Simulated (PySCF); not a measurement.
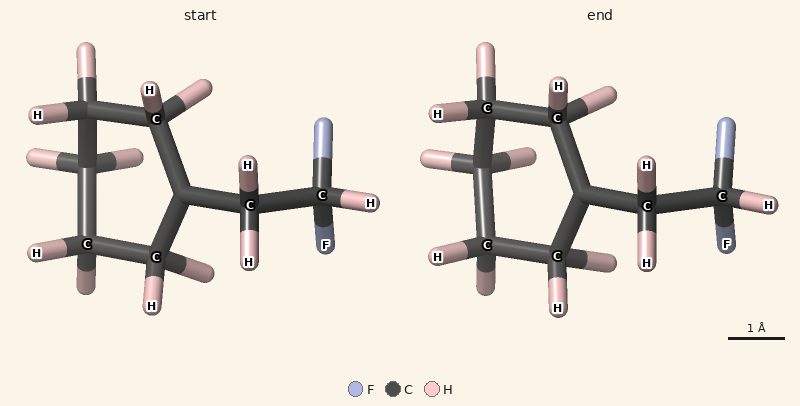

The structure of C₈H₁₃F₂ (charge +1) before (left) and after (right) a relaxation, at one scale.

Style: stick. Shown at a tilt.

The start comes from GFN2-xTB. Its atoms were then displaced at random by about 0.01 Å.

Theory: PBE0-D3(BJ)/def2-SVP geometry optimisation, gas phase in PySCF 2.14.0, density-fitted response routines. 

Describe what moved and what it gained.

Answer. The largest moves after the best rigid fit, 0.19 Å, are those of H atoms. By element the largest moves are H 0.19 Å, F 0.11 Å, C 0.10 Å. Some distances before and after: C–C 1.517 → 1.478 Å, C–H 1.065 → 1.100 Å, C–H 1.096 → 1.124 Å, C–H 1.121 → 1.099 Å. Among the angles between lasting bonds that change: C–C–H 104.4° → 97.9°, C–C–H 105.0° → 99.2°, C–C–H 111.6° → 114.7°. The energy falls by 19.7 kJ/mol in 5 geometry steps. Cost: 6 min on 1 thread of Intel(R) Xeon(R) Processor @ 2.50GHz, with other jobs on the host.
